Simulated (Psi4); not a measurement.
# C3H5N (isocyanoethane): MP2/cc-pVDZ

What is the vertical singlet–triplet gap of C3H5N (isocyanoethane) at MP2/cc-pVDZ? 

The results are computed with Psi4 1.11.

1 further run of the same task is left out (set aside as unsound or not needed).

## 1. Starting point

C3H5N: 9 atoms, total charge 0, spin state singlet. SMILES: `[C-]#[N+]CC`. Geometry: relaxed at PBE0-D4/def2-TZVP.

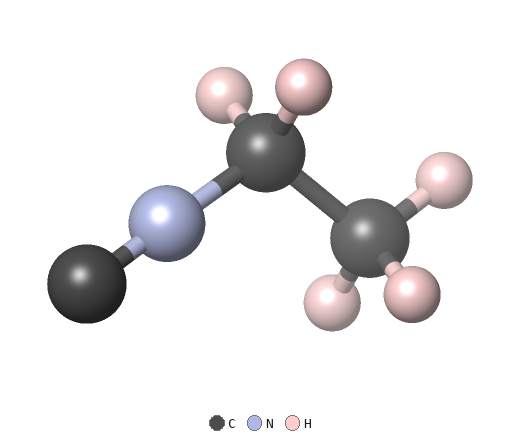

The structure, seen from a chosen angle (carbon dark grey, nitrogen light blue, hydrogen pink).

## 2. The energy at MP2/cc-pVDZ

run.py reads:

```python
import psi4

psi4.set_memory(2200000000)
psi4.set_num_threads(1)
psi4.core.set_output_file('run.log', False)

molecule = psi4.geometry("""
C      2.32937091     0.08830690    -4.28221388
N      1.62323695     0.47910226    -2.23480901
C      0.72217774     0.90723862     0.24938716
C     -1.36937114    -0.92458630     0.95325345
H      2.32026243     0.72988782     1.54611722
H      0.05533118     2.85928791     0.35757398
H     -0.69609952    -2.87064516     0.86543787
H     -2.97170771    -0.73121063    -0.32866117
H     -2.01316304    -0.53736252     2.87387659
units au
symmetry c1
no_reorient
no_com
""")

psi4.set_options({
    'basis': 'cc-pVDZ',
    'reference': 'rhf',
    'puream': True,
    'e_convergence': 1e-09,
    'd_convergence': 1e-08,
    'scf_type': 'pk',
    'num_frozen_docc': 4,
    'mp2_type': 'conv',
})

result, w = psi4.energy("mp2", molecule=molecule, return_wfn=True)
print('E =', round(result, 9))
for k, v in sorted(psi4.core.scalar_variables().items()):
    print(f'{k:45s} {v:18.10f}')
```

On the command line:

```
python run.py
```

run.log:

```text
[...]
  Running in c1 symmetry.
[...]
  Nuclear repulsion =  105.715644705190613
[...]
  Multiplicity = 1
[...]
  Nalpha       = 15
  Nbeta        = 15
[...]
    Number of basis functions: 81
[...]
   @RHF iter   1:  -170.87674861552907   -8.59090e-01   3.83246e-03 ADIIS/DIIS
[...]
   @RHF iter  12:  -170.94591818241611   -1.62856e-11   6.40500e-09 DIIS
[...]
    Orbital Energies [Eh]
    ---------------------
    Doubly Occupied:
       1A    -15.591597     2A    -11.306563     3A    -11.270473
       4A    -11.246424     5A     -1.272371     6A     -1.070300
       7A     -0.917111     8A     -0.731642     9A     -0.665855
      10A     -0.604116    11A     -0.555231    12A     -0.544669
      13A     -0.462391    14A     -0.461824    15A     -0.460506
[...]
  @RHF Final Energy:  -170.94591818241611
   => Energetics <=
    Nuclear Repulsion Energy =            105.7156447051906127
    One-Electron Energy =                -439.0009812942830081
    Two-Electron Energy =                 162.3394184066762591
    Total Energy =                       -170.9459181824161078
[...]
 Multipole Moments:
 ------------------------------------------------------------------------------------
     Multipole            Electronic (a.u.)      Nuclear  (a.u.)        Total (a.u.)
 ------------------------------------------------------------------------------------
 L = 1.  Multiply by 2.5417464519 to convert [e a0] to [Debye]
 Dipole X            :        -18.6759586           18.1503471           -0.5256116
 Dipole Y            :         -3.0483799            3.2294286            0.1810487
 Dipole Z            :         30.1330708          -28.8067582            1.3263126
 Magnitude           :                                                    1.4381069
[...]
	SCS-MP2 Total Energy (a.u.)        :  -171.49403985542347
	SOS-MP2 Total Energy (a.u.)        :  -171.44943852845188
	SCSN-MP2 Total Energy (a.u.)       :  -171.18141318882618
[...]
	SOS-PI-MP2 Total Energy (a.u.)     :  -171.53335858612451
[...]
	MP2 Total Energy (a.u.)            :  -171.49932245169407
[...]
```

On the terminal:

```text
E = -171.499322452
CURRENT CORRELATION ENERGY                         -0.5534042693
CURRENT ENERGY                                   -171.4993224517
CURRENT REFERENCE ENERGY                         -170.9459181824
DD SOLVATION ENERGY                                 0.0000000000
HF KINETIC ENERGY                                 170.7964769638
HF POTENTIAL ENERGY                              -341.7423951462
HF TOTAL ENERGY                                  -170.9459181824
HF VIRIAL RATIO                                     2.0008749666
MP2 CORRELATION ENERGY                             -0.5534042693
MP2 DOUBLES ENERGY                                 -0.5534042693
MP2 OPPOSITE-SPIN CORRELATION ENERGY               -0.4196002884
MP2 SAME-SPIN CORRELATION ENERGY                   -0.1338039809
MP2 SINGLES ENERGY                                  0.0000000000
MP2 TOTAL ENERGY                                 -171.4993224517
NUCLEAR REPULSION ENERGY                          105.7156447052
ONE-ELECTRON ENERGY                              -439.0009812943
PCM POLARIZATION ENERGY                             0.0000000000
PE ENERGY                                           0.0000000000
SCF ITERATION ENERGY                             -170.9459181824
SCF ITERATIONS                                     12.0000000000
SCF TOTAL ENERGY                                 -170.9459181824
SCS(N)-MP2 CORRELATION ENERGY                      -0.2354950064
SCS(N)-MP2 TOTAL ENERGY                          -171.1814131888
SCS-MP2 CORRELATION ENERGY                         -0.5481216730
SCS-MP2 TOTAL ENERGY                             -171.4940398554
SCS-MP2-VDW CORRELATION ENERGY                     -0.6039903596
SCS-MP2-VDW TOTAL ENERGY                         -171.5499085420
SOS-MP2 CORRELATION ENERGY                         -0.5035203460
SOS-MP2 TOTAL ENERGY                             -171.4494385285
SOS-PI-MP2 CORRELATION ENERGY                      -0.5874404037
SOS-PI-MP2 TOTAL ENERGY                          -171.5333585861
TWO-ELECTRON ENERGY                               162.3394184067
```

It took 8.7 s on 1 thread of AMD EPYC 7R43 (Zen 3), shared host; peak memory 0.36 GiB.

## 3. The triplet at the same level

input.in reads:

```
memory 2.2 GB

molecule system {
  0 3
  C      1.232650     0.046730    -2.266050
  N      0.858980     0.253530    -1.182610
  C      0.382160     0.480090     0.131970
  C     -0.724640    -0.489270     0.504440
  H      1.227830     0.386240     0.818170
  H      0.029280     1.513070     0.189220
  H     -0.368360    -1.519080     0.457970
  H     -1.572560    -0.386940    -0.173920
  H     -1.065320    -0.284360     1.520790
  units angstrom
  symmetry c1
}

set basis cc-pVDZ
set reference uhf
set puream true
set e_convergence 1e-09
set d_convergence 1e-08
set scf_type pk
set num_frozen_docc 4
set mp2_type conv
set maxiter 100

energy("mp2")
print_variables()
```

On the command line:

```
psi4 input.in input.out -n 1
```

input.out:

```text
[...]
  Running in c1 symmetry.
[...]
  Nuclear repulsion =  105.715644660212362
[...]
  Multiplicity = 3
[...]
  Nalpha       = 16
  Nbeta        = 14
[...]
    Number of basis functions: 81
[...]
   @UHF iter   1:  -170.63631143424615   -6.18653e-01   4.95645e-03 DIIS/ADIIS
[...]
   @UHF iter  17:  -170.75123239286813   -5.11591e-12   8.80448e-09 DIIS
[...]
   @S^2 Observed:                2.128371507E+00
[...]
    Orbital Energies [Eh]
    ---------------------
    Alpha Occupied:
       1A    -15.557599     2A    -11.307454     3A    -11.289758
       4A    -11.224509     5A     -1.255315     6A     -1.057880
       7A     -0.905197     8A     -0.735541     9A     -0.642645
      10A     -0.638955    11A     -0.614552    12A     -0.537385
      13A     -0.522755    14A     -0.511064    15A     -0.456683
      16A     -0.220077
    Alpha Virtual:
      17A      0.172873    18A      0.185351    19A      0.231195
      20A      0.246800    21A      0.262205    22A      0.294904
      23A      0.365262    24A      0.380198    25A      0.433361
[...]
  @UHF Final Energy:  -170.75123239286813
   => Energetics <=
    Nuclear Repulsion Energy =            105.7156446602123623
    One-Electron Energy =                -439.1460097209046580
    Two-Electron Energy =                 162.6791326678241489
    Total Energy =                       -170.7512323928681326
  UHF NO Occupations:
  HONO-2 :   14  A 1.9380861
  HONO-1 :   15  A 1.0000000
[...]
 Multipole Moments:
 ------------------------------------------------------------------------------------
     Multipole            Electronic (a.u.)      Nuclear  (a.u.)        Total (a.u.)
 ------------------------------------------------------------------------------------
 L = 1.  Multiply by 2.5417464519 to convert [e a0] to [Debye]
 Dipole X            :          3.2606981           -3.4250241           -0.1643260
 Dipole Y            :          0.6642410           -0.5891335            0.0751076
 Dipole Z            :         -5.0246363            5.4722932            0.4476569
 Magnitude           :                                                    0.4827431
[...]
	SCS-MP2 Total Energy (a.u.)        :  -171.25231934294328
	SOS-MP2 Total Energy (a.u.)        :  -171.24756366297783
	SCSN-MP2 Total Energy (a.u.)       :  -170.97792923740715
[...]
	SOS-PI-MP2 Total Energy (a.u.)     :  -171.28574299144779
[...]
	MP2 Total Energy (a.u.)            :  -171.26183070287416
[...]
```

Run time: 10 s. Hardware: 1 thread of AMD EPYC 7R43 (Zen 3), shared host; peak memory 0.37 GiB.

## 4. Results

At MP2/cc-pVDZ, 4 core orbitals frozen:

| quantity | value |
| --- | --- |
| singlet: total energy | -171.49932 Eh |
| singlet: HOMO energy (Hartree–Fock orbitals) | -12.53 eV |
| singlet: LUMO energy (Hartree–Fock orbitals) | 4.48 eV |
| singlet: HOMO–LUMO gap (Hartree–Fock orbitals) | 17.01 eV |
| singlet: correlation energy (4 core orbitals frozen) | -553.4 mEh |
| triplet: total energy | -171.26183 Eh |
| triplet: HOMO energy (Hartree–Fock orbitals) (highest over α and β) | -5.99 eV |
| triplet: LUMO energy (Hartree–Fock orbitals) (lowest over α and β) | 1.44 eV |
| triplet: correlation energy (4 core orbitals frozen) | -510.6 mEh |
| triplet: ⟨S²⟩ of the reference determinant | 2.128 |
| vertical energy of the triplet above the singlet | 6.462 eV |

What this shows: At this shape the triplet lies 6.46 eV (149 kcal/mol) above the singlet. ⟨S²⟩ (triplet) is 2.13 where a pure triplet has 2.00: the reference is spin-contaminated.
